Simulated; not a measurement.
## MoS2 monolayer (2H): heat capacity C_V against temperature, fitted and tested on a withheld row

System: MoS2 monolayer (2H), 1 Mo and 2 S in the cell. Cell as run: a = 3.141, b = 3.141, c = 30.000 Å, angles 90.0, 90.0, 120.0°, 3 atoms. From the study “MoS2 monolayer (2H): phonons and vibrational spectra”.

Method: DFT PBEsol, scalar-relativistic, plane waves, PAW; PAW set soft_1. Settings shared by all rows: cutoff 420 eV, 12×12×1 k-mesh, 6×6×1 q-mesh, fixed occupations, PAW set soft 1. Values taken over the cell's volume include its vacuum. The program's warnings: phonon interpolation lacks quadrupole term. Without the field, the optical modes at Γ span 286 to 472 cm⁻¹. In a sheet or slab the interpolated bending branch near Γ is rough, since the rotational sum rule isn't imposed. The starting cell was built on a prototype and not taken from a measurement. These are harmonic frequencies at zero temperature: anharmonic shifts, linewidths and thermal expansion are left out.

Harmonic thermodynamic functions per atom, from the density of states. Interpolated from a 6×6×1 q mesh.

The table, with one value held back:

| temperature (K) | heat capacity C_V (J/mol-atom/K) |
| --- | --- |
| 0 | 0.00 |
| 100 | 8.09 |
| 200 | 17.11 |
| 300 | 20.86 |
| 400 | 22.50 |
| 500 | 23.33 |
| 600 | ? |
| 700 | 24.09 |
| 800 | 24.28 |
| 900 | 24.42 |
| 1000 | 24.51 |

**Question.** Choose a law, fit it, and give the withheld heat capacity C_V (temperature = 600 K).

**Law.** At high temperature the harmonic heat capacity approaches 3R as C_V = 3R (1 − Θ²/20T² + b/T⁴), a parabola in 1/T², with Θ the second-moment Debye temperature. Only rows above 0.85 × 3R are used. In symbols, C_V = c0 + c1 w + c2 w², w = 10⁴/T², with heat capacity C_V in J/mol-atom/K.

**Fit.** Least squares on 6 rows gives c0 = 24.925, c1 = -41.8646 and c2 = 49.1073.

| temperature (K) | w | computed | fit | computed − fit |
| --- | --- | --- | --- | --- |
| 400 | 0.0625 | 22.50 | 22.500 | 0.000 |
| 500 | 0.04 | 23.33 | 23.329 | 0.001 |
| 700 | 0.020408 | 24.09 | 24.091 | -0.001 |
| 800 | 0.015625 | 24.28 | 24.283 | -0.003 |
| 900 | 0.012346 | 24.42 | 24.416 | 0.004 |
| 1000 | 0.01 | 24.51 | 24.511 | -0.001 |

The intercept, 24.93, stands against 3R = 24.94 J/(mol K). From the linear term, Θ = √(−20 × 10⁴ c1 / c0) = 580 K.

**Prediction.** At temperature = 600 K, w = 0.027778, so the law predicts 23.800 J/mol-atom/K. The computed value is 23.80 J/mol-atom/K, within one unit of its last digit of the prediction. The row lies between fitted rows, so this is an interpolation. The miss is of the size of the rounding of the printed values.

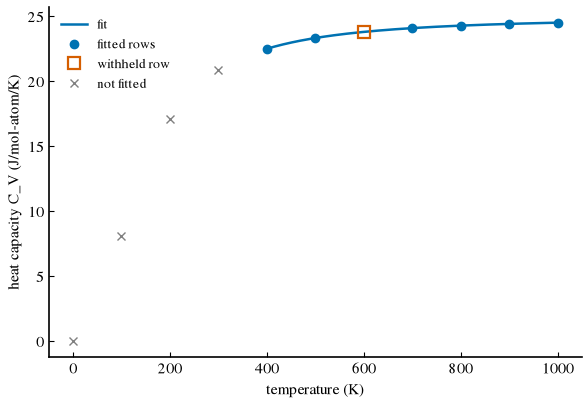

The rows, the fitted law and the withheld row.

The run (DFPT phonons, PBEsol, MoS2, 3 atoms, k-mesh 12×12×1, cutoff 420 eV, q-mesh 6×6×1) took 6.5 min on 8 threads of Arm Neoverse N1, shared host.

[Hosts, paths, dates, database ids (printed as entryN), source tags and the programs' standing remarks are cut or masked in the printed files.]
